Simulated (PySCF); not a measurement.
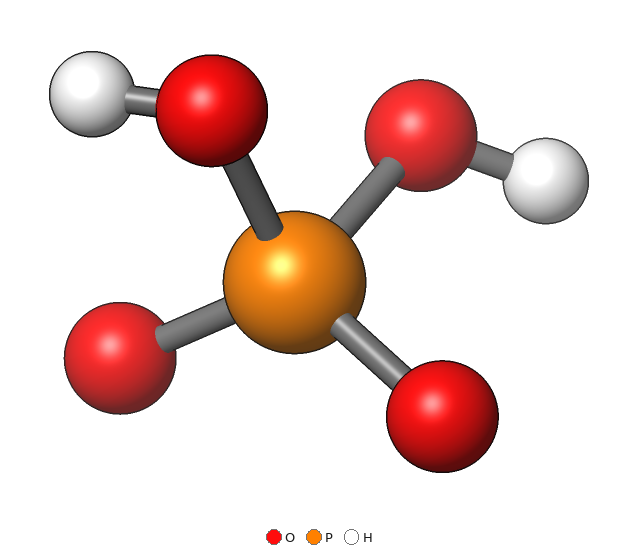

The species has charge −1 and is a spin singlet. Geometry: a frame of a GFN2-xTB molecular-dynamics simulation, not a minimum.

What is the molecular formula?

H₂O₄P⁻, 7 atoms: 2 hydrogen, 4 oxygen and 1 phosphorus.

Describe its rings.

It has no ring.

What is its SMILES?

O=P([O-])(O)O

How many bonds of each kind are drawn?

4 O–P, 2 O–H.

Timing: the PBE0/pcSseg-1 NMR shielding run behind this (7 atoms in its input) took 5 s of wall time on one thread of Arm Neoverse V2, with a peak memory of 0.47 GiB. The host was shared with other jobs.
